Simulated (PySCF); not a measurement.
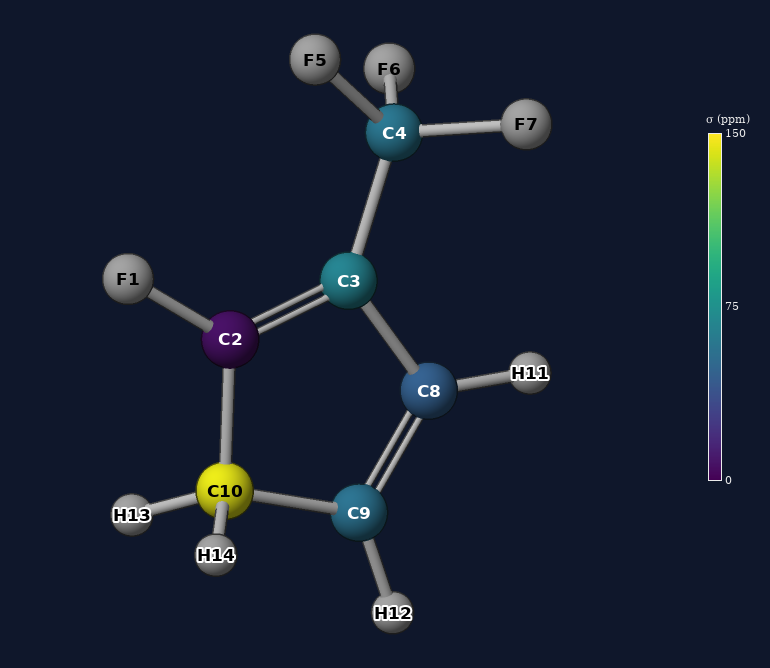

Atoms are coloured by their isotropic NMR shieldings (C only, the others grey). Computed geometry: PBE0-D3(BJ)/def2-SVP optimisation. No frequency run is at hand to confirm it as a minimum. Level of theory: GIAO ωB97X-D/pcSseg-1 NMR shielding, non-relativistic, gas phase (PySCF 2.14.0).

Give the isotropic NMR shieldings of the C atoms atom by atom.

```tsv
atom	σ (ppm)
C2	6.8
C3	65.9
C4	58.2
C8	45.5
C9	56.1
C10	143.6
```

The wB97X-D/pcSseg-1 NMR shielding run behind this (14 atoms in its input) needed 26 s on one thread (processor not recorded).
